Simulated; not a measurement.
**interstitial Cu in Si: molecular dynamics**

The plan is to see whether the interstitial stays in its void or moves on. The start is relaxed first. Runs: 290 steps of 3 fs under a Langevin thermostat at 1500 K; 200 steps of 2 fs under a Langevin thermostat at 2100 K. The host cell (diamond) has 16 atoms; the extra atom is the last.

Program: an electronic-structure code. Level of theory: DFT PBE+D3(BJ), plane waves, PAW, scalar-relativistic, collinear spin. These are calculated values, not measurements.

1 further run of the same task is left out (set aside as unsound or not needed).

## Step 1: The system as given

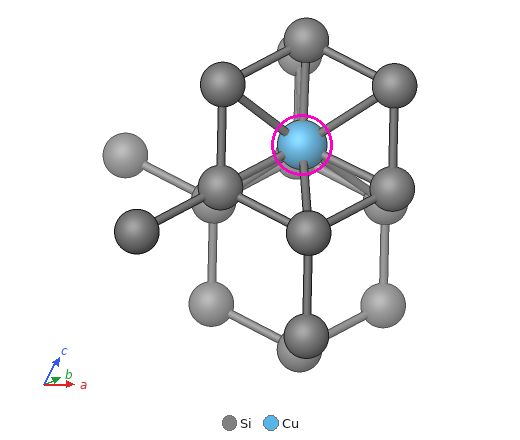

Start, viewed from a free direction; silicon grey, copper blue. Each atom of the cell is drawn once, at one copy chosen for all pictures, so bonds across the cell's faces may be missing. Ringed: Cu17.

Its coordinates follow in the input file.

## Step 2: Relaxing the start

Contents of input.yaml:

```yaml
accuracy: low
crystal:
  lattice:
    - [0.0, 5.43, 5.43]
    - [5.43, 0.0, 5.43]
    - [5.43, 5.43, 0.0]
  atoms:
    - { symbol: Si, position: [0.0, 0.0, 0.0] }
    - { symbol: Si, position: [0.125, 0.125, 0.125] }
    - { symbol: Si, position: [0.0, 0.0, 0.5] }
    - { symbol: Si, position: [0.125, 0.125, 0.625] }
    - { symbol: Si, position: [0.0, 0.5, 0.0] }
    - { symbol: Si, position: [0.125, 0.625, 0.125] }
    - { symbol: Si, position: [0.0, 0.5, 0.5] }
    - { symbol: Si, position: [0.125, 0.625, 0.625] }
    - { symbol: Si, position: [0.5, 0.0, 0.0] }
    - { symbol: Si, position: [0.625, 0.125, 0.125] }
    - { symbol: Si, position: [0.5, 0.0, 0.5] }
    - { symbol: Si, position: [0.625, 0.125, 0.625] }
    - { symbol: Si, position: [0.5, 0.5, 0.0] }
    - { symbol: Si, position: [0.625, 0.625, 0.125] }
    - { symbol: Si, position: [0.5, 0.5, 0.5] }
    - { symbol: Si, position: [0.625, 0.625, 0.625] }
    - { symbol: Cu, position: [0.245611, 0.253659, 0.744734], spin: 1.0 }
magnetization:
  spin_polarized: true
basis:
  ecutwfc: 420.0
kpoints:
  mp_grid: { grid: [2, 2, 2] }
hamiltonian:
  xc: pbe
  dispersion: d3bj
  pseudopotentials: { kind: paw, paw: { folder: soft_1 } }
scf:
  occupations: { method: fermi_dirac, width: 0.05 }
  lower_state_search: "off"
relax:
  f_tol: 0.08
  max_steps: 25
  adjacent_minimum: "off"
```

Command:

```console
> dft run input.yaml --threads 2 --pin off --max-ram 5120MiB --backend cpu --events-out ev --progress --plain --runs-dir out
```

The log of the run, shortened:

```text
Warning: RAYON_NUM_THREADS=2 ignored (pool sized by the plan → 2); use --threads N
[...]
Pseudopotentials: kind: paw
Pseudopotential: Si, paw, valence charge 4, recommended cutoff 420 eV (normal), <dir>
Pseudopotential: Cu, paw, valence charge 19, recommended cutoff 420 eV (normal), <dir>
Functional definition: PBE
[...]
Crystal: 17 atoms, lattice volume = 320.206 Å³
Basis set: ecut = 420 eV, 6231 PW (Γ), exchange–correlation on 108×108×108 points (8 copies of the dense FFT grid, shifted against one another)
Bands: 59, of which v1, the nominal top of the filled ones, is band 42 counted from 1 (41 counted from 0)
Symmetry: 1 space group operations
Space group: P1 (ITA 1), of the structure as read, at distance tolerance 6.8e-5 Å
Magnetic group: BNS 1.1 (UNI 1), of the structure as read, at distance tolerance 6.8e-5 Å
k-points: 8
[...]
WARN: the starting moments were not kept: the SCF closed with an absolute magnetisation of 6.3e-4 μB, where they sum to 1 μB in size (1 site). That is at most 0.1 of that sum. Measured as dr2_m measures the in/out step, that magnetisation stands 1.9e-8 eV from none, at or under the [...]
relax step   1: F+E_penalty+E_count = -16800.71457225 eV  Δ(F+E_penalty+E_count) = +0.000e0 eV  max|allowed force component| = 5.462e-1 eV/Å  Δτ_max = 0.0000 Å  (13 SCF iters, dr2 threshold 1.00e-4 eV, accepted)
[...]
Starting moments: Σ|m| = 1 μB on 1 of 17 sites; this step starts from the density that it was given
[...]
SCF iter   1: F=—  HF=-16800.777433 eV  |F-HF|=—  |Δ(HF+E_count)|=         —  Δρ=7.08e-4 (↑7.05e-4 ↓7.08e-4)  dr2=1.57e-2  dr2_m=1.79e-5  M=-0.000 μB ∫|m|=0.001 μB  β_m=0.30  ethr=1.58e-5  ⟨swp⟩=2.5  Hψ=2952  notcnv=0  defer=112
[...]
spin=Collinear: Kerker preconditioning applied to the charge; magnetization (m = ρ↑ − ρ↓) channel mixes plain (no charge-response kernel on spin).
```

## Step 3: The log goes on: start relaxed

Output, continued:

```text
SCF iter   2: F=—  HF=-16800.775830 eV  |F-HF|=—  |Δ(HF+E_count)|=   1.60e-3  Δρ=4.95e-4 (↑4.95e-4 ↓4.95e-4)  dr2=9.30e-3  dr2_m=8.74e-6  M=-0.000 μB ∫|m|=0.001 μB  β_m=0.60  ethr=1.58e-5  ⟨swp⟩=1.0  Hψ=832  notcnv=0  defer=112
SCF iter   3: F=—  HF=-16800.775663 eV  |F-HF|=—  |Δ(HF+E_count)|=   1.66e-4  Δρ=1.07e-3 (↑1.07e-3 ↓1.07e-3)  dr2=8.41e-3  dr2_m=7.44e-8  M=-0.000 μB ∫|m|=0.000 μB  β_m=0.42  ethr=1.12e-5  ⟨swp⟩=2.0  Hψ=1410  notcnv=0  defer=112
SCF iter   4: F=—  HF=-16800.773959 eV  |F-HF|=—  |Δ(HF+E_count)|=   1.70e-3  Δρ=6.11e-5 (↑6.03e-5 ↓6.11e-5)  dr2=5.78e-5  dr2_m=5.22e-8  M=-0.000 μB ∫|m|=0.000 μB  β_m=0.71  ethr=1.01e-5  ⟨swp⟩=2.0  Hψ=1466  notcnv=0  defer=112
SCF iter   5: F=-16800.773952 eV  HF=-16800.773957 eV  |F-HF|=5.64e-6  |Δ(HF+E_count)|=   1.88e-6  Δρ=2.01e-5 (↑2.01e-5 ↓1.99e-5)  dr2=1.04e-5  dr2_m=3.50e-9  M=-0.000 μB ∫|m|=0.000 μB  ethr=2.25e-8  ⟨swp⟩=4.0  Hψ=2784  notcnv=0
the starting moments were not kept: the SCF closed with an absolute magnetisation of 6.8e-5 μB, where they sum to 1 μB in size (1 site). That is at most 0.1 of that sum. Measured as dr2_m measures the in/out step, that magnetisation stands 1.4e-10 eV from none, at or under the dr2_threshold of 1.9e-5 eV: it is no larger than a step whose dr2_m would equal this threshold.
SCF 2 converged in 5 iterations: F = -16800.773952 eV  dr2 = 1.04e-5
relax step   2: F+E_penalty+E_count = -16800.77395162 eV  Δ(F+E_penalty+E_count) = -5.938e-2 eV  max|allowed force component| = 2.088e-1 eV/Å  Δτ_max = 0.0311 Å  (5 SCF iters, dr2 threshold 1.86e-5 eV, accepted)
SCF iter   1: F=—  HF=-16800.784065 eV  |F-HF|=—  |Δ(HF+E_count)|=         —  Δρ=5.32e-4 (↑5.32e-4 ↓4.95e-4)  dr2=5.40e-3  dr2_m=2.30e-4  M=0.000 μB ∫|m|=0.001 μB  β_m=0.30  ethr=7.03e-5  ⟨swp⟩=3.9  Hψ=2254  notcnv=0  defer=112
preconditioner: auto → Kerker (q_TF=auto, 2.179 Å⁻¹)  [metal: Δε(μ)=0.002 eV  Ē_g=7.861 eV  σ=0.050 eV  W_gap=0.01  n_scr=58 (ndim 8)  ℏωp=18.0 eV  f_vac=0.000  D(μ)=9.17/eV (n_scr^D=58)]
spin=Collinear: Kerker preconditioning applied to the charge; magnetization (m = ρ↑ − ρ↓) channel mixes plain (no charge-response kernel on spin).
SCF iter   2: F=—  HF=-16800.783619 eV  |F-HF|=—  |Δ(HF+E_count)|=   4.46e-4  Δρ=3.82e-4 (↑3.82e-4 ↓3.56e-4)  dr2=3.21e-3  dr2_m=1.12e-4  M=0.000 μB ∫|m|=0.000 μB  β_m=0.65  ethr=6.51e-6  ⟨swp⟩=1.0  Hψ=1088  notcnv=0  defer=112
SCF iter   3: F=—  HF=-16800.783529 eV  |F-HF|=—  |Δ(HF+E_count)|=   9.07e-5  Δρ=5.75e-4 (↑5.75e-4 ↓5.75e-4)  dr2=2.55e-3  dr2_m=2.56e-8  M=0.000 μB ∫|m|=0.000 μB  β_m=0.44  ethr=3.87e-6  ⟨swp⟩=2.0  Hψ=1210  notcnv=0  defer=112
SCF iter   4: F=—  HF=-16800.783058 eV  |F-HF|=—  |Δ(HF+E_count)|=   4.70e-4  Δρ=4.15e-5 (↑4.15e-5 ↓3.96e-5)  dr2=2.69e-5  dr2_m=1.03e-6  M=0.000 μB ∫|m|=0.000 μB  β_m=0.72  ethr=3.07e-6  ⟨swp⟩=2.0  Hψ=1448  notcnv=0  defer=112
SCF iter   5: F=—  HF=-16800.783018 eV  |F-HF|=—  |Δ(HF+E_count)|=   3.96e-5  Δρ=1.45e-5 (↑1.45e-5 ↓1.45e-5)  dr2=5.88e-6  dr2_m=2.27e-8  M=0.000 μB ∫|m|=0.000 μB  β_m=0.86  ethr=3.24e-8  ⟨swp⟩=2.4  Hψ=1292  notcnv=0  defer=112
SCF iter   6: F=—  HF=-16800.783019 eV  |F-HF|=—  |Δ(HF+E_count)|=   5.15e-7  Δρ=3.60e-6 (↑3.59e-6 ↓3.60e-6)  dr2=3.57e-7  dr2_m=8.83e-11  M=0.000 μB ∫|m|=0.000 μB  β_m=0.93  ethr=7.09e-9  ⟨swp⟩=2.2  Hψ=1261  notcnv=0  defer=112
SCF iter   7: F=—  HF=-16800.783019 eV  |F-HF|=—  |Δ(HF+E_count)|=   1.58e-7  Δρ=4.83e-6 (↑4.83e-6 ↓4.83e-6)  dr2=2.55e-7  dr2_m=1.88e-12  M=0.000 μB ∫|m|=0.000 μB  β_m=0.97  ethr=1.20e-10  ⟨swp⟩=4.0  Hψ=2846  notcnv=0
SCF iter   8: F=-16800.783019 eV  HF=-16800.783019 eV  |F-HF|=9.86e-9  |Δ(HF+E_count)|=   8.76e-9  Δρ=6.10e-7 (↑6.10e-7 ↓6.03e-7)  dr2=6.74e-9  dr2_m=9.15e-13  M=0.000 μB ∫|m|=0.000 μB  ethr=1.20e-10  ⟨swp⟩=2.9  Hψ=2873  notcnv=0
the starting moments were not kept: the SCF closed with an absolute magnetisation of 1.9e-6 μB, where they sum to 1 μB in size (1 site). That is at most 0.1 of that sum. Measured as dr2_m measures the in/out step, that magnetisation stands 7.7e-14 eV from none, at or under the dr2_threshold of 1.0e-7 eV: it is no larger than a step whose dr2_m would equal this threshold.
SCF 3 converged in 8 iterations: F = -16800.783019 eV  dr2 = 6.74e-9
relax step   3: F+E_penalty+E_count = -16800.78301914 eV  Δ(F+E_penalty+E_count) = -9.068e-3 eV  max|allowed force component| = 5.094e-2 eV/Å  Δτ_max = 0.0214 Å  (8 SCF iters, accepted)
SCF converged after 8 iterations
Magnetization: 0.0000 μB (41.5000 up, 41.5000 down)
Absolute magnetization: 0.0000 μB (∫|ρ↑−ρ↓|, with the PAW one-centre terms)
Spin contamination: 0.0000 ħ² per cell (⟨S²⟩ above its minimum at these occupations)
Per-site moments (μB) at R_I (Å): [(7.034558542019641e-9, 0.9682422854128278), (3.1707136244835394e-8, 0.9554608966478877), (1.0037275733921195e-7, 0.9529426278851901), (1.5754156288714933e-9, 0.9529426278851901), (6.175975538877832e-11, 0.9682482012291198), (4.247111966480936e-9, 0.9668347372825733), (2.1843301940257163e-9, 0.9681880413729071), (1.415019999929904e-8, 0.9534554879471518), (-2.3731479991428575e-10, 0.9682950280234558), (2.763014447895972e-8, 0.966648525634532), (4.65929517806737e-9, 0.9682305068691737), (2.5629510760952186e-8, 0.9552591790646903), (-8.104322796192785e-9, 0.9665938403688059), (4.55815910752879e-8, 0.9665938403688059), (7.309081627630858e-9, 0.9682380565320263), (-3.4542013162049198e-9, 0.9668547723561038), (1.0333298750198644e-7, 0.9773922394570186)]
Free energy (F): -16800.783019 eV
Harris-Foulkes:  -16800.783019 eV  (|F-HF|=9.86e-9)
Internal energy: -16800.714137 eV  (E = F + TS)
E sigma→0 (E₀):  -16800.748578 eV
Entropy (-TS):   -0.068882 eV (-4.052 meV/atom)
Fermi energy:    7.590295 eV
--- Per-component energies (eV) ---
  E_band       = -436.809991
  E_kinetic    = 924.852856
  E_local      = -8330.594208  (includes V_loc(G=0)·N_el)
  E_nonlocal   = 1257.029630
  E_hartree    = 3670.662482
  E_xc         = -974.885087
  E_vxc        = -856.791368  (∫ρ·V_xc dr)
  E_paw        = -10003.839720  (= ΣΔE_a)
  E_vpaw       = -772.637824  (= ΣTr[D̂ρ^β])
  E_aug_tail   = 0.001606  (compensation charges beyond the density's cutoff)
  E_ewald      = -3338.271596
  E_disp       = -5.670100  (pairwise vdW)
  E_smearing   = -0.068882  (= −TS)
  E_closure    = 0.000000  (closes the sum)
  Σ components = -16800.783019   (vs F -16800.783019, Δ=0.00e0)
--- Forces (eV/Å), atoms counted from 1 ---
  atom   1  Si    -0.00441854    -0.00135775    -0.00455371
  atom   2  Si    -0.01598201    -0.01235609     0.01684057
  atom   3  Si    -0.00431226    -0.02586558    -0.00194768
  atom   4  Si    -0.01045284    -0.00713657    -0.01094583
  atom   5  Si     0.00436577    -0.00011462     0.00395463
  atom   6  Si    -0.00505885     0.00705789     0.00555059
  atom   7  Si    -0.00068219    -0.00483352    -0.00104274
  atom   8  Si     0.00536828    -0.00077461     0.00487272
  atom   9  Si     0.00028197     0.00463436     0.00049692
  atom  10  Si     0.00451678    -0.00208000     0.00435130
  atom  11  Si    -0.00446955    -0.00107548    -0.00449469
  atom  12  Si     0.01537958    -0.01043800    -0.01453638
  atom  13  Si    -0.00038821    -0.00222787    -0.00024117
  atom  14  Si    -0.00349037    -0.00172107    -0.00365617
  atom  15  Si     0.00402939     0.00016937     0.00426173
  atom  16  Si     0.00584365     0.00718082    -0.00535511
  atom  17  Cu     0.00946914     0.05093755     0.00644489
  max |Σ_I F_I| component: 1.19e-6 eV/Å
--- Relaxed structure (3 steps of the walk, 3 accepted, 0 SCFs on fresh bases) ---
  F+E_penalty+E_count = -16800.78301914 eV   max|allowed force component| = 5.094e-2 eV/Å
  atoms:
    - { symbol: Si, position: [-0.0006199021095589724, -0.0013748677524654195, 0.0004768921977865313] }
    - { symbol: Si, position: [0.12394618369128457, 0.12357413504358106, 0.12899304656922858] }
    - { symbol: Si, position: [-0.001323999355927826, 0.001109667460222711, 0.49840526418394276] }
    - { symbol: Si, position: [0.12229656701289507, 0.12199881332383558, 0.6223356449019917] }
    - { symbol: Si, position: [-0.0005648624707884076, 0.501467001846174, 0.0006295484419692188] }
    - { symbol: Si, position: [0.12686010343840984, 0.6242403699145618, 0.12482539536008264] }
    - { symbol: Si, position: [-0.0009345453840630402, 0.5007909947313743, 0.4991519128994457] }
    - { symbol: Si, position: [0.1226230279627058, 0.6324747820022243, 0.6226638734105907] }
    - { symbol: Si, position: [0.5013579620474755, -0.0012090805127515925, 0.001270641196590705] }
    - { symbol: Si, position: [0.6250284466187778, 0.12567649117095236, 0.12509532172125193] }
    - { symbol: Si, position: [0.5005022998763713, -0.001399464410154011, 0.4994425296917977] }
    - { symbol: Si, position: [0.6293431889823387, 0.12344311954178261, 0.6238564784673815] }
    - { symbol: Si, position: [0.5006765806417086, 0.499421094122303, 0.0008232997634021189] }
    - { symbol: Si, position: [0.6250794712521435, 0.6244151927513244, 0.12514994283993197] }
    - { symbol: Si, position: [0.5006506415315968, 0.5013998983095609, 0.4995017848431629] }
    - { symbol: Si, position: [0.6247339119375287, 0.6242150496835855, 0.6269989853725819] }
    - { symbol: Cu, position: [0.24595592432710256, 0.2534158027738894, 0.7451134381388622] }
```

Run time: 25 s. Hardware: 2 threads of Intel Xeon Platinum 8259CL at 2.50GHz (Skylake/Cascade Lake), shared host; peak memory 0.78 GiB.

Step by step:

| step | energy from step 1 (eV/cell) | largest force component (eV/Å) |
| --- | --- | --- |
| 1 | 0.0000 | 0.5462 |
| 2 | -0.0594 | 0.2088 |
| 3 | -0.0684 | 0.0509 |

Step 1 is the start.

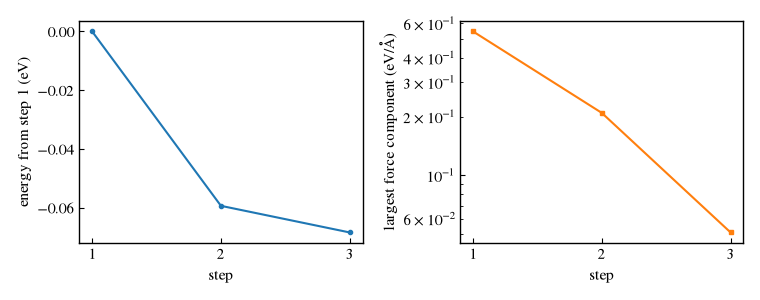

Energy and largest force along the relaxation.

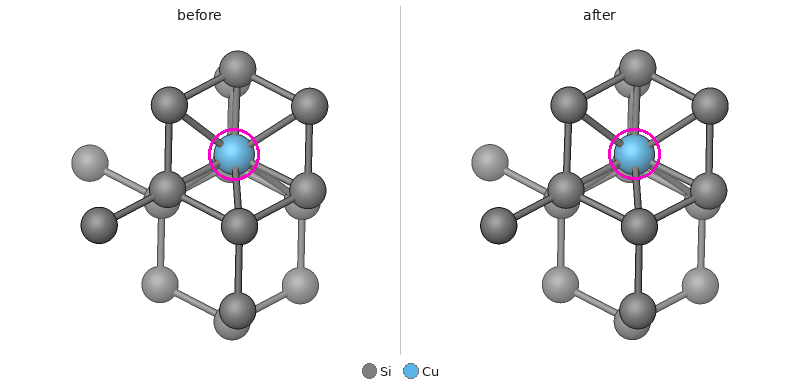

The structure before (left) and after (right), drawn at the same scale. Each atom of the cell is drawn once, at one copy chosen for all pictures, so bonds across the cell's faces may be missing.

Largest move: Si4, 0.05 Å.

## Step 4: Run 1

290 steps of 3 fs under a Langevin thermostat at 1500 K, from the relaxed start.

Contents of input.yaml:

```yaml
accuracy: low
crystal:
  lattice:
    - [0.0, 5.43, 5.43]
    - [5.43, 0.0, 5.43]
    - [5.43, 5.43, 0.0]
  atoms:
    - { symbol: Si, position: [-0.0006199, -0.00137487, 0.00047689] }
    - { symbol: Si, position: [0.12394618, 0.12357414, 0.12899305] }
    - { symbol: Si, position: [-0.001324, 0.00110967, 0.49840526] }
    - { symbol: Si, position: [0.12229657, 0.12199881, 0.62233564] }
    - { symbol: Si, position: [-0.00056486, 0.501467, 0.00062955] }
    - { symbol: Si, position: [0.1268601, 0.62424037, 0.1248254] }
    - { symbol: Si, position: [-0.00093455, 0.50079099, 0.49915191] }
    - { symbol: Si, position: [0.12262303, 0.63247478, 0.62266387] }
    - { symbol: Si, position: [0.50135796, -0.00120908, 0.00127064] }
    - { symbol: Si, position: [0.62502845, 0.12567649, 0.12509532] }
    - { symbol: Si, position: [0.5005023, -0.00139946, 0.49944253] }
    - { symbol: Si, position: [0.62934319, 0.12344312, 0.62385648] }
    - { symbol: Si, position: [0.50067658, 0.49942109, 0.0008233] }
    - { symbol: Si, position: [0.62507947, 0.62441519, 0.12514994] }
    - { symbol: Si, position: [0.50065064, 0.5013999, 0.49950178] }
    - { symbol: Si, position: [0.62473391, 0.62421505, 0.62699899] }
    - { symbol: Cu, position: [0.24595592, 0.2534158, 0.74511344] }
magnetization:
  spin_polarized: true
basis:
  ecutwfc: 420.0
kpoints:
  mp_grid: { grid: [2, 2, 2] }
hamiltonian:
  xc: pbe
  dispersion: d3bj
  pseudopotentials: { kind: paw, paw: { folder: soft_1 } }
scf:
  occupations: { method: fermi_dirac, width: 0.05 }
  lower_state_search: "off"
md:
  timestep: 3.0
  n_steps: 290
  ensemble: nvt_langevin
  temperature: 1500.0
  initial_velocities: maxwell_boltzmann
  seed: 256833
  friction: 0.05
```

Command:

```console
> dft run input.yaml --threads 2 --pin off --max-ram 5120MiB --backend cpu --events-out ev --progress --plain --runs-dir out
```

The log of the run, shortened:

```text
Warning: md: disabling space-group detection — thermal motion breaks the input geometry's symmetry, so no spatial operation reduces the k-mesh or symmetrises the density; time reversal is kept, so that k and −k are solved as one point where they differ and the mesh holds both, and exact [...]
Warning: RAYON_NUM_THREADS=2 ignored (pool sized by the plan → 2); use --threads N
[...]
Pseudopotentials: kind: paw
Pseudopotential: Si, paw, valence charge 4, recommended cutoff 420 eV (normal), <dir>
Pseudopotential: Cu, paw, valence charge 19, recommended cutoff 420 eV (normal), <dir>
Functional definition: PBE
[...]
Symmetry: 1 space group operations
k-points: 8
[...]
SCF iter   1: F=—  HF=-16804.951145 eV  |F-HF|=—  |Δ(HF+E_count)|=         —  Δρ=6.78e-2 (↑6.78e-2 ↓6.78e-2)  dr2=4.94e1  dr2_m=0.00e0  M=0.000 μB ∫|m|=0.000 μB  β_m=0.30  ethr=3.10e-3  ⟨swp⟩=10.1  Hψ=2699  notcnv=0  defer=14
[...]
spin=Collinear: Resta preconditioning applied to the charge; magnetization (m = ρ↑ − ρ↓) channel mixes plain (no charge-response kernel on spin).
[...]
md step     0: t =     0.00 fs  T =  1411.8 K  F+E_penalty+E_count = -16800.78301913 eV  E_kin = 3.102240 eV  (17 SCF iters)
[...]
md step     1: t =     3.00 fs  T =  1335.3 K  F+E_penalty+E_count = -16800.69596232 eV  E_kin = 2.934190 eV  (8 SCF iters, 3 dispersion substeps)
```

## Step 5: The output, continued: dynamics from the start

The log, continued, shortened:

```text
[...]
spin=Collinear: Kerker preconditioning applied to the charge; magnetization (m = ρ↑ − ρ↓) channel mixes plain (no charge-response kernel on spin).
md step     2: t =     6.00 fs  T =  1623.3 K  F+E_penalty+E_count = -16800.44713648 eV  E_kin = 3.567118 eV  (8 SCF iters, 3 dispersion substeps)
[...]
md step    13: t =    39.00 fs  T =  1227.5 K  F+E_penalty+E_count = -16798.77932803 eV  E_kin = 2.697238 eV  (8 SCF iters, 3 dispersion substeps)
[...]
WARN: dispersion: an atom stands within reach of a switch of its C6 between two reference coordination numbers of its element: through that C6 alone, e_disp changes by 0.025 eV or more while the distances to its neighbours run over a stretch of 0.05 Å that contains this geometry (sites [...]
--- Forces (eV/Å), atoms counted from 1 ---
  atom   1  Si    -0.38935571    -0.24477964    -0.37483138
  atom   2  Si    -0.70059853    -0.13627531    -0.71812768
  atom   3  Si     0.99670451    -0.39443602     0.43456713
  atom   4  Si    -1.01232407    -0.08725285    -0.82807107
  atom   5  Si     0.75301051    -1.16547220     0.59910829
  atom   6  Si     0.32420783     0.43604984    -0.17420940
  atom   7  Si    -0.96151935    -1.07219040     1.81465227
  atom   8  Si     0.51049373     1.23535724    -1.81281625
[...]
--- MD trajectory: 290 steps, t = 0.0 → 870.0 fs ---
  final state: T = 1983.3 K   F+E_penalty+E_count = -16798.59983506 eV   E_kin = 4.358051 eV
```

Wall time 23 min (2 threads of Intel Xeon Platinum 8259CL at 2.50GHz (Skylake/Cascade Lake), shared host); peak memory 0.8 GiB.

(Continued in part 2 of 3.)
